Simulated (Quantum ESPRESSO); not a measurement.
# Energy and gap at +3 % biaxial strain: F-CC-F chair, 1 layer

**Set-up.** Quantum ESPRESSO 7.5 driven by ASE, PBE, GBRV ultrasoft, ESM (bc1); atomic heights clamped; cell area 5.880 Å² at zero strain.

```tsv
strain (%)	energy (meV a cell)	gap on the mesh (eV)
−3	95.66	3.058
−1.5	23.16	3.126
0	0.00	3.172
+1.5	19.93	3.196
```

To predict: What are energy and gap at +3 %, and how stiff is the sheet?

**Fit.** About zero, E'' = (23.16 + 19.93 − 2 × 0.00)/1.5² = 19.15 meV per %² and E' = (19.93 − 23.16)/3 = −1.08 meV per %. With E = A K ε², where K = (C11 + C22)/2 + C12 (C11 + C12 for a hexagonal sheet), K = 19.15 × 10/(2 × 5.880) × 16.02 = 261 N/m. The parabola gives E(+3 %) = 0.00 + 3 × (−1.08) + 4.5 × 19.15 = 83.0 meV. Continuing the last slope, the gap is 2 × 3.196 − 3.172 = 3.220 eV.

What the calculation gave: E = 77.3 meV and the gap 3.198 eV. The parabola misses by +5.6 meV, too high, since bonds soften under tension. The gap's line misses by +0.022 eV.

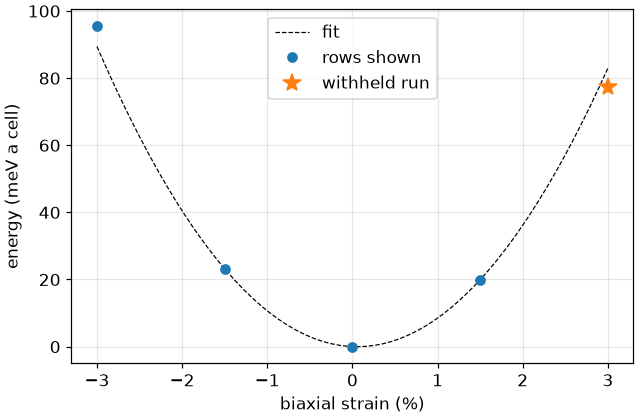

The rows shown, the fit and the withheld run.

Caveats: Clamped heights stiffen sheets with several planes. Semilocal gap, no spin-orbit coupling.

Cost of the run (Quantum ESPRESSO, whole script of 5 runs, PBE, CF, k-mesh 18×18×1, cutoff 40 Ry): 1.9 min of wall time on 2 MPI ranks of Arm Neoverse V2, shared host.

[Logs are printed without paths, hosts, clocks, repeated set-up lines and the standing remarks that a program may print on its own settings, such as how far it seeks lower states.]
